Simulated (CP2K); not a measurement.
# The O K edge of beta-propiolactone in the gas phase

The O K edge of one free molecule of beta-propiolactone (C₃H₄O₂), computed by linear-response time-dependent DFT in CP2K (PBE with 45 % exact exchange, aug-cc-pVDZ basis) at a relaxed geometry; the core level is corrected by the GW2X method. Each line is drawn as a Gaussian of 0.4 eV full width. Dashed lines mark the ionisation thresholds.

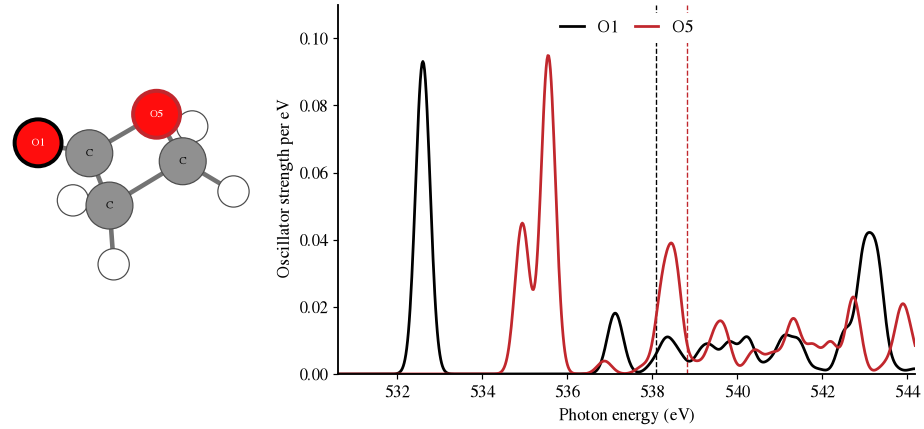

The first maxima lie at 532.6 eV for O1 (bonded to C) and 534.9 eV for O5 (bonded to two C). The level of O5 is the deepest: its ionisation energy, 538.8 eV, exceeds that of O1 by 0.7 eV. Measured lines are widened by vibrations, which aren't included, and lines and thresholds may lie up to about 3 eV away. Lines above the threshold stand for a continuum and depend on the basis set.

The run (CP2K, core-level spectrum, PBEh(45%), all-electron, C3H4O2, 9 atoms, basis aug-cc-pVDZ) took 12 s on 4 threads of Arm Neoverse V1, shared host.
